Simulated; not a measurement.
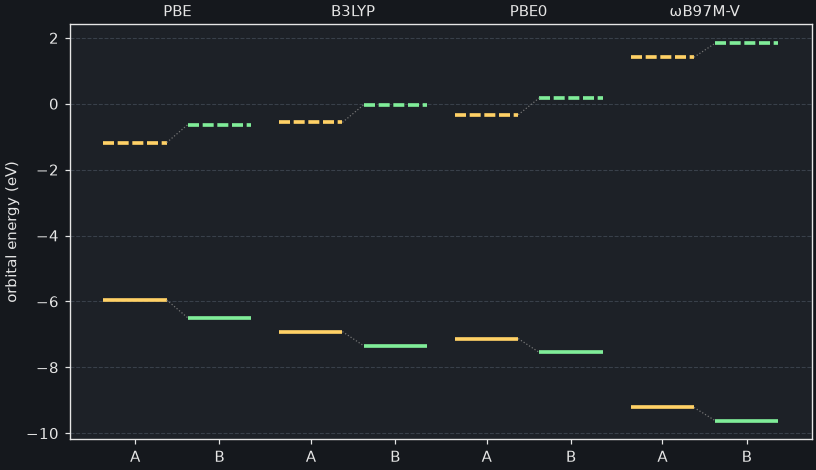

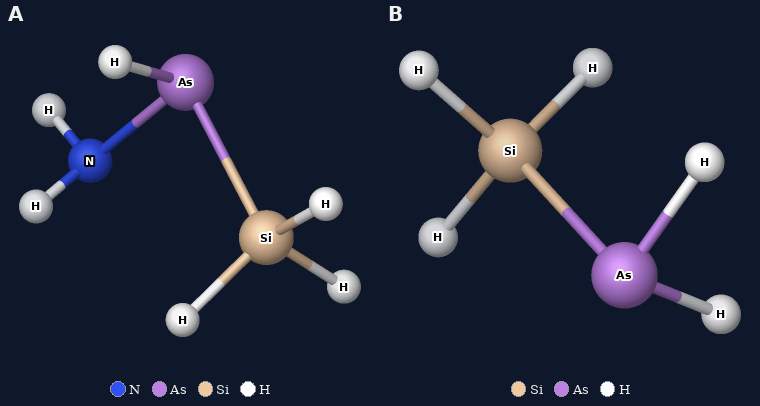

One change: A, SiAsNH₆ (SMILES N[AsH][SiH3]), becomes B, SiAsH₅ (SMILES [SiH3][AsH2]). NH₂ on As is replaced by H. HOMO (solid) and LUMO (dashed) computed in def2-TZVPP at PBE0-D4/def2-TZVP geometries, both minima by their frequencies, gas phase. Empty levels above zero depend strongly on the basis.

What does the change do to HOMO and LUMO?

PBE: the HOMO falls by 0.54 eV, the LUMO rises by 0.54 eV, and the separation goes from 4.78 to 5.86 eV. B3LYP: the HOMO falls by 0.43 eV, the LUMO rises by 0.53 eV, and the separation goes from 6.35 to 7.31 eV. PBE0: the HOMO falls by 0.42 eV, the LUMO rises by 0.51 eV, and the separation goes from 6.79 to 7.73 eV. ωB97M-V: the HOMO falls by 0.40 eV, the LUMO rises by 0.42 eV, and the separation goes from 10.63 to 11.45 eV.

Do the functionals agree on the effect?

They agree on the direction for both levels; the HOMO shift lies between −0.54 and −0.40 eV and the LUMO shift between 0.42 and 0.54 eV, while the separations themselves differ by up to 5.9 eV between functionals.
